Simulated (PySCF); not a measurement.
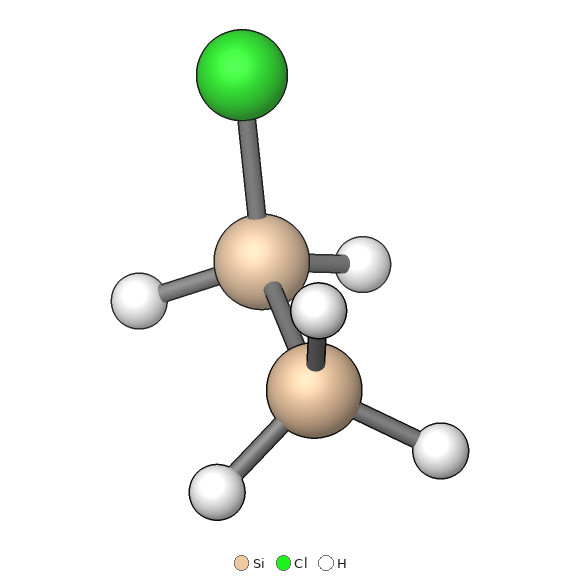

Computed geometry: PBE0-D4/def2-TZVP optimisation. No frequency run is at hand to confirm it as a minimum. Level of theory: RKS PBE-D4/def2-SVP, density fitting (PySCF 2.14.0).

What does the calculation give?

The species is ClH₅Si₂.
- dispersion correction: −17.0 kJ/mol

The PBE-D4/def2-SVP run behind this (8 atoms in its input) took 5.1 s on 4 threads of Arm Neoverse N1. The host was shared with other jobs.
